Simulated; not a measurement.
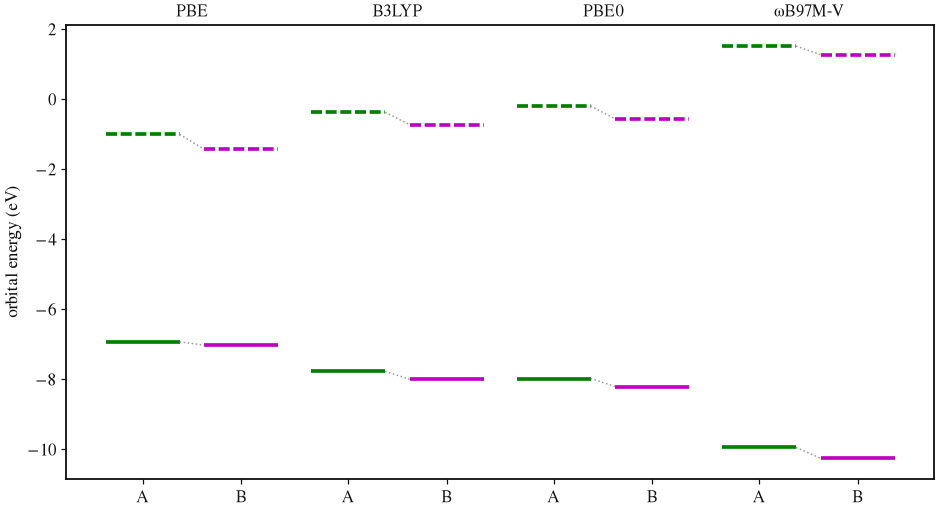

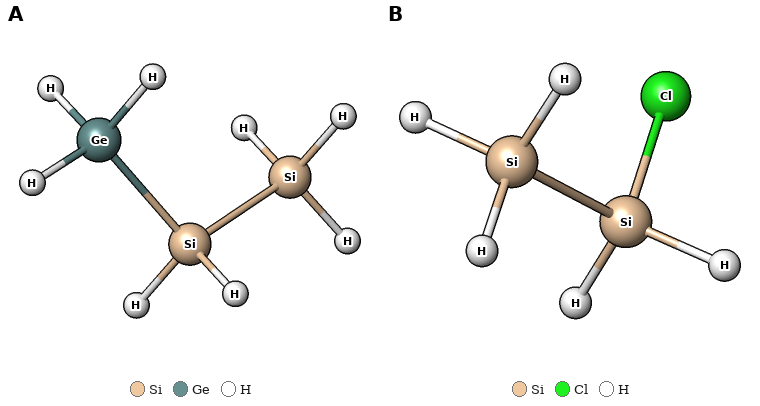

One change: A, GeSi₂H₈ (SMILES [SiH3][SiH2][GeH3]), becomes B, Si₂H₅Cl (SMILES [SiH3][SiH2]Cl). GeH₃ on Si is replaced by Cl. HOMO (solid) and LUMO (dashed) computed in def2-TZVPP at PBE0-D4/def2-TZVP geometries, both minima by their frequencies, gas phase. Empty levels above zero depend strongly on the basis.

> What does the change do to HOMO and LUMO?

PBE: the HOMO falls by 0.09 eV, the LUMO falls by 0.43 eV, and the separation goes from 5.92 to 5.59 eV. B3LYP: the HOMO falls by 0.22 eV, the LUMO falls by 0.35 eV, and the separation goes from 7.40 to 7.27 eV. PBE0: the HOMO falls by 0.23 eV, the LUMO falls by 0.37 eV, and the separation goes from 7.78 to 7.64 eV. ωB97M-V: the HOMO falls by 0.31 eV, the LUMO falls by 0.25 eV, and the separation goes from 11.46 to 11.52 eV.

> Do the functionals agree on the effect?

They agree on the direction for both levels; the HOMO shift lies between −0.31 and −0.09 eV and the LUMO shift between −0.43 and −0.25 eV, while the separations themselves differ by up to 5.9 eV between functionals.
